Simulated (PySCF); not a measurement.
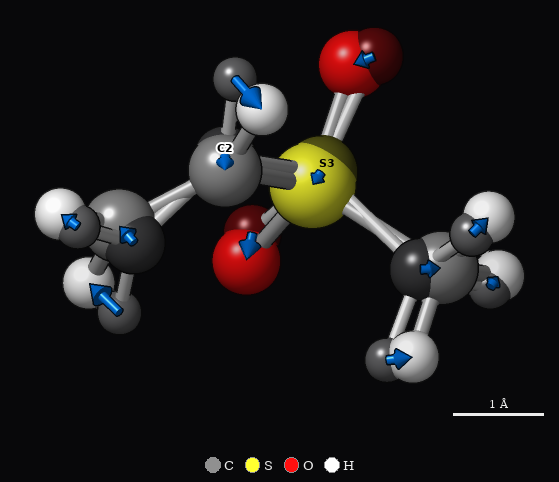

This is a relaxation of C₃H₆O₂S. The starting structure is drawn faded, the final one solid; blue arrows show the displacements, at their true length. The two geometries are superimposed by the best rigid fit.

Style: ball-and-stick. Shown at a tilt.

The start comes from MMFF94s. Its atoms were then displaced at random by about 0.03 Å.

These are results of PBE0-D3(BJ)/def2-SVP geometry optimisation, gas phase (PySCF), not measurements. 

> What happened in the run?

Over 9 geometry steps the energy falls by 0.954 eV. The atom that moves furthest after the best rigid fit is an H atom (0.56 Å). By element the largest moves are H 0.56 Å, O 0.34 Å, C 0.28 Å, S 0.18 Å. Among the contacts that change: C–S 1.680 → 1.785 Å, C–C 1.431 → 1.329 Å, C–H 1.177 → 1.099 Å, C–H 1.042 → 1.093 Å. Among the angles between lasting bonds that change: H–C–H 101.7° → 110.6°, S–C–H 115.7° → 109.2°, C–S–C 98.4° → 103.8°. Among other motions, groups turn about C–S by about 30°. Cost: 49 s on 1 thread of Arm Neoverse V1, on a shared host.
